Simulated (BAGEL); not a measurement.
**A workflow on C3H7B (SMILES C=CBC)**

We compute a single-point energy (HF/6-31G*), then the energy (NEVPT2(2,2)/6-31G*), then the energy (CASPT2(2,2)/6-31G*) of C3H7B. 

The results are computed with BAGEL 1.2.2.

2 further runs of the same task are left out: 2 set aside as unsound or not needed.

## Step 1: The system as given

The species is C3H7B (11 atoms), meant as a singlet with charge 0. As SMILES, `C=CBC`. Geometry: relaxed at PBE0-D4/def2-TZVP. This is one conformer, not always the lowest.

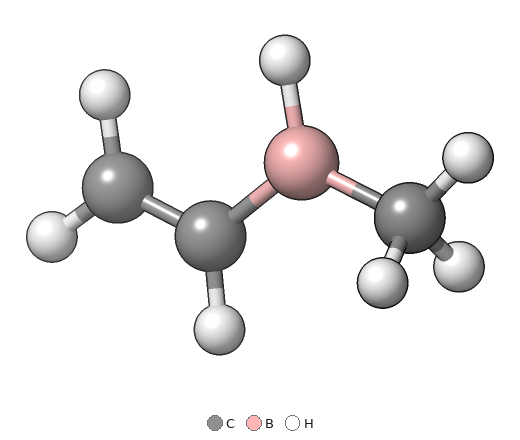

Viewed from a chosen angle; carbon grey, boron pink, hydrogen white.

## Step 2: The energy at HF/6-31G(d) (density fitting with svp-jkfit, spherical functions) (run 1)

Input file hf.json:

```json
{ "bagel" : [

{
  "title" : "molecule",
  "basis" : "6-31gs.json",
  "df_basis" : "svp-jkfit",
  "angstrom" : "true",
  "geometry" : [
    { "atom" : "C", "xyz" : [      -1.811190,       0.396821,       0.970123 ] },
    { "atom" : "C", "xyz" : [      -0.942790,      -0.124679,       0.097623 ] },
    { "atom" : "B", "xyz" : [       0.556810,       0.239621,       0.148623 ] },
    { "atom" : "C", "xyz" : [       1.587010,      -0.368879,      -0.852977 ] },
    { "atom" : "H", "xyz" : [      -2.871690,       0.158421,       0.964823 ] },
    { "atom" : "H", "xyz" : [      -1.475800,       1.092700,       1.734300 ] },
    { "atom" : "H", "xyz" : [      -1.331090,      -0.818779,      -0.648477 ] },
    { "atom" : "H", "xyz" : [       0.894510,       1.017621,       1.001823 ] },
    { "atom" : "H", "xyz" : [       1.279910,      -0.144279,      -1.882877 ] },
    { "atom" : "H", "xyz" : [       2.618110,      -0.040679,      -0.722177 ] },
    { "atom" : "H", "xyz" : [       1.561710,      -1.464779,      -0.790177 ] }
  ]
},

{
  "title" : "hf"
},

{
  "title" : "print",
  "file" : "orbitals.molden",
  "orbitals" : "true"
}

]}
```

The basis set 6-31G* is read from a file made from the Basis Set Exchange's data (not shown).

Run with:

```sh
$ BAGEL_NUM_THREADS=1 BAGEL hf.json > hf.out
```

What it wrote:

```text
* using 1 threads per process

  ===============================================================
  ===============================================================

  *** Geometry ***

  { "atom" : "C", "xyz" : [     -3.422653,      0.749883,      1.833267 ] },
  { "atom" : "C", "xyz" : [     -1.781615,     -0.235609,      0.184481 ] },
  { "atom" : "B", "xyz" : [      1.052218,      0.452818,      0.280857 ] },
  { "atom" : "C", "xyz" : [      2.999014,     -0.697080,     -1.611893 ] },
  { "atom" : "H", "xyz" : [     -5.426708,      0.299372,      1.823251 ] },
  { "atom" : "H", "xyz" : [     -2.788858,      2.064904,      3.277352 ] },
  { "atom" : "H", "xyz" : [     -2.515396,     -1.547268,     -1.225444 ] },
  { "atom" : "H", "xyz" : [      1.690379,      1.923025,      1.893171 ] },
  { "atom" : "H", "xyz" : [      2.418679,     -0.272648,     -3.558122 ] },
  { "atom" : "H", "xyz" : [      4.947511,     -0.076872,     -1.364717 ] },
  { "atom" : "H", "xyz" : [      2.951204,     -2.768031,     -1.493218 ] },

  Number of auxiliary basis functions:      426

  Since a DF basis is specified, we compute 2- and 3-index integrals:
    o Being stored without compression. Storage requirement is 0.017 GB

  Number of basis functions:       70
  Number of electrons      :       30

    * METHOD: MOLECULE                             0.14

  *** RHF ***

  === Nuclear Repulsion ===
    98.7223719685

      * DIIS with orbital gradients will be used.

  === RHF iteration (6-31gs.json) ===
      0       -142.22148446          0.01684773           0.03
      1       -142.32484242          0.00566346           0.03
      2       -142.33687188          0.00174949           0.03
      3       -142.33812709          0.00041333           0.03
      4       -142.33818904          0.00007625           0.03
      5       -142.33819278          0.00001686           0.03
      6       -142.33819294          0.00000587           0.03
      7       -142.33819296          0.00000162           0.03
      8       -142.33819296          0.00000050           0.03
      9       -142.33819296          0.00000023           0.03
     10       -142.33819296          0.00000006           0.03
     11       -142.33819296          0.00000002           0.04
     12       -142.33819296          0.00000001           0.04
    * SCF iteration converged.

    * Permanent dipole moment:
           (    0.297989,     0.071070,     0.004506) a.u.

    * METHOD: HF                                   0.47

    * METHOD: PRINT                                0.01

  ===============================================================
```

Run time: 1.1 s. Hardware: 1 thread of Intel Xeon 6975P-C (Granite Rapids), shared host; peak memory 0.14 GiB.

## Step 3: A single-point energy at NEVPT2(2,2)/6-31G(d) (density fitting with svp-jkfit, spherical functions) (run 2)

Input file input.json:

```json
{ "bagel": [

{
  "title": "molecule",
  "basis": "6-31gs.json",
  "df_basis": "svp-jkfit",
  "angstrom": "true",
  "geometry": [
    { "atom": "C", "xyz": [   -1.811190,    0.396821,    0.970123 ] },
    { "atom": "C", "xyz": [   -0.942790,   -0.124679,    0.097623 ] },
    { "atom": "B", "xyz": [    0.556810,    0.239621,    0.148623 ] },
    { "atom": "C", "xyz": [    1.587010,   -0.368879,   -0.852977 ] },
    { "atom": "H", "xyz": [   -2.871690,    0.158421,    0.964823 ] },
    { "atom": "H", "xyz": [   -1.475800,    1.092700,    1.734300 ] },
    { "atom": "H", "xyz": [   -1.331090,   -0.818779,   -0.648477 ] },
    { "atom": "H", "xyz": [    0.894510,    1.017621,    1.001823 ] },
    { "atom": "H", "xyz": [    1.279910,   -0.144279,   -1.882877 ] },
    { "atom": "H", "xyz": [    2.618110,   -0.040679,   -0.722177 ] },
    { "atom": "H", "xyz": [    1.561710,   -1.464779,   -0.790177 ] }
  ]
},
{ "title": "hf" },
{
  "title": "nevpt2",
  "nstate": 1,
  "nact": 2,
  "nclosed": 14,
  "nspin": 0,
  "active": [8, 20],
  "maxiter": 200,
  "natocc": "true",
  "ncore": 4
},
{ "title": "print", "file": "orbitals.molden", "orbitals": "true" }

]}
```

The basis set 6-31G* is read from a file made from the Basis Set Exchange's data (not shown).

Run with:

```sh
$ BAGEL_NUM_THREADS=1 BAGEL input.json > input.out
```

What it wrote:

```text
* using 1 threads per process

  ===============================================================
  ===============================================================

  *** Geometry ***

  { "atom" : "C", "xyz" : [     -3.422653,      0.749883,      1.833267 ] },
  { "atom" : "C", "xyz" : [     -1.781615,     -0.235609,      0.184481 ] },
  { "atom" : "B", "xyz" : [      1.052218,      0.452818,      0.280857 ] },
[... 7 lines of this table left out ...]
  { "atom" : "H", "xyz" : [      2.951204,     -2.768031,     -1.493218 ] },

  Number of auxiliary basis functions:      426

  Since a DF basis is specified, we compute 2- and 3-index integrals:
    o Being stored without compression. Storage requirement is 0.017 GB

[... 18 lines left out ...]
    * SCF iteration converged.
[... 1 line left out ...]
    * Permanent dipole moment:
[... 28 lines left out ...]
    * Second-order optimization converged. *

     guess   0:   closed 1.                   open ..

  === FCI iteration ===

      0  0      -142.33806369     8.74e-02      0.00
      1  0      -142.35407493     8.49e-04      0.00
      2  0 *    -142.35407752     1.47e-16      0.00

     * ci vector, state   0, <S^2> = 0.0000
       2.     0.9958331066
       .2    -0.0911944289

  === DF-NEVPT2 calculation ===

    * 3-index integral transformation done
    * assembly done

      NEVPT2 correlation energy:   -0.4336248102      0.08

          (+0)     -0.3893573814
          (+0)'    -0.0135359503
          (+1)     -0.0035838515
          (+1)'    -0.0000000000
          (+2)     -0.0001246095
          (-1)     -0.0209912938
          (-1)'     0.0000000000
          (-2)     -0.0060317238

      NEVPT2 total energy:       -142.7877023321

    * METHOD: NEVPT2                               1.87

    * METHOD: PRINT                                0.01

  ===============================================================
```

Wall time 3.3 s (1 thread of Intel Xeon 6975P-C (Granite Rapids), shared host); peak memory 0.14 GiB.

## Step 4: A single-point energy at CASPT2(2,2)/6-31G(d) (density fitting with svp-jkfit, spherical functions) (run 3)

Input file calc.json:

```json
{ "bagel" : [

{
  "title" : "molecule",
  "basis" : "6-31gs.json",
  "df_basis" : "svp-jkfit",
  "angstrom" : true,
  "geometry" : [
    { "atom" : "C", "xyz" : [   -1.811190,    0.396821,    0.970123 ] },
    { "atom" : "C", "xyz" : [   -0.942790,   -0.124679,    0.097623 ] },
    { "atom" : "B", "xyz" : [    0.556810,    0.239621,    0.148623 ] },
    { "atom" : "C", "xyz" : [    1.587010,   -0.368879,   -0.852977 ] },
    { "atom" : "H", "xyz" : [   -2.871690,    0.158421,    0.964823 ] },
    { "atom" : "H", "xyz" : [   -1.475800,    1.092700,    1.734300 ] },
    { "atom" : "H", "xyz" : [   -1.331090,   -0.818779,   -0.648477 ] },
    { "atom" : "H", "xyz" : [    0.894510,    1.017621,    1.001823 ] },
    { "atom" : "H", "xyz" : [    1.279910,   -0.144279,   -1.882877 ] },
    { "atom" : "H", "xyz" : [    2.618110,   -0.040679,   -0.722177 ] },
    { "atom" : "H", "xyz" : [    1.561710,   -1.464779,   -0.790177 ] }
  ]
},
{
  "title" : "hf",
  "charge" : 0
},
{
  "title" : "casscf",
  "nstate" : 1,
  "nact" : 2,
  "nclosed" : 14,
  "charge" : 0,
  "active" : [8, 20],
  "maxiter" : 200,
  "natocc" : true
},
{
  "title" : "print",
  "file" : "orbitals.molden",
  "orbitals" : true
},
{
  "title" : "smith",
  "method" : "caspt2",
  "ms" : true,
  "xms" : true,
  "sssr" : true,
  "shift" : 0.2,
  "shift_imag" : true,
  "ncore" : 4
}

]}
```

The basis set 6-31G* is read from a file made from the Basis Set Exchange's data (not shown).

Run with:

```sh
$ BAGEL_NUM_THREADS=1 BAGEL calc.json > calc.out
```

What it wrote:

```text
* using 1 threads per process

  ===============================================================
  ===============================================================

  *** Geometry ***

  { "atom" : "C", "xyz" : [     -3.422653,      0.749883,      1.833267 ] },
  { "atom" : "C", "xyz" : [     -1.781615,     -0.235609,      0.184481 ] },
  { "atom" : "B", "xyz" : [      1.052218,      0.452818,      0.280857 ] },
[... 7 lines of this table left out ...]
  { "atom" : "H", "xyz" : [      2.951204,     -2.768031,     -1.493218 ] },

  Number of auxiliary basis functions:      426

  Since a DF basis is specified, we compute 2- and 3-index integrals:
    o Being stored without compression. Storage requirement is 0.017 GB

[... 18 lines left out ...]
    * SCF iteration converged.
[... 1 line left out ...]
    * Permanent dipole moment:
[... 27 lines left out ...]
    * Second-order optimization converged. *
[... 9 lines left out ...]
     * ci vector, state   0, <S^2> = 0.0000
[... 16 lines left out ...]
    * Zeroth order energy : state  0       -1.2675518413
[... 4 lines left out ...]
       #      aibj      arbs      arbi      airj      risj      airs      arst      rist         Etot      error   time
[... 2 lines left out ...]
       0  -0.38794  -0.00728  -0.02165  -0.00405  -0.00019  -0.01173  -0.00000  -0.00000   -0.4328360  0.0017828   0.05
       1  -0.38818  -0.00734  -0.02175  -0.00421  -0.00021  -0.01219  -0.00000  -0.00000   -0.4338795  0.0003643   0.04
       2  -0.38821  -0.00734  -0.02175  -0.00421  -0.00021  -0.01220  -0.00000  -0.00000   -0.4339324  0.0000759   0.05
       3  -0.38821  -0.00734  -0.02175  -0.00421  -0.00021  -0.01221  -0.00000  -0.00000   -0.4339343  0.0000184   0.05
       4  -0.38821  -0.00735  -0.02175  -0.00421  -0.00021  -0.01221   0.00000  -0.00000   -0.4339344  0.0000047   0.05
       5  -0.38821  -0.00735  -0.02175  -0.00421  -0.00021  -0.01221  -0.00000   0.00000   -0.4339344  0.0000010   0.05

      ------------------------------------------------------------------------------------------------------------------

    * CASPT2 energy : state  0     -142.7906574444
        w/o shift correction       -142.7880119099
        reference weight              0.8646979811

    * METHOD: SMITH                                0.40

  ===============================================================
```

Run time: 3.3 s. Hardware: 1 thread of Intel Xeon 6975P-C (Granite Rapids), shared host; peak memory 0.14 GiB.

## Step 5: What came out

```
                               quantity          value
         run 1, HF/6-31G*: total energy  -142.33819 Eh
        run 1, HF/6-31G*: dipole moment         0.78 D
          run 1, HF/6-31G*: HOMO energy      -10.30 eV
          run 1, HF/6-31G*: LUMO energy        2.62 eV
        run 1, HF/6-31G*: HOMO–LUMO gap       12.92 eV
run 2, NEVPT2(2,2)/6-31G*: total energy  -142.78770 Eh
run 3, CASPT2(2,2)/6-31G*: total energy  -142.79066 Eh
```
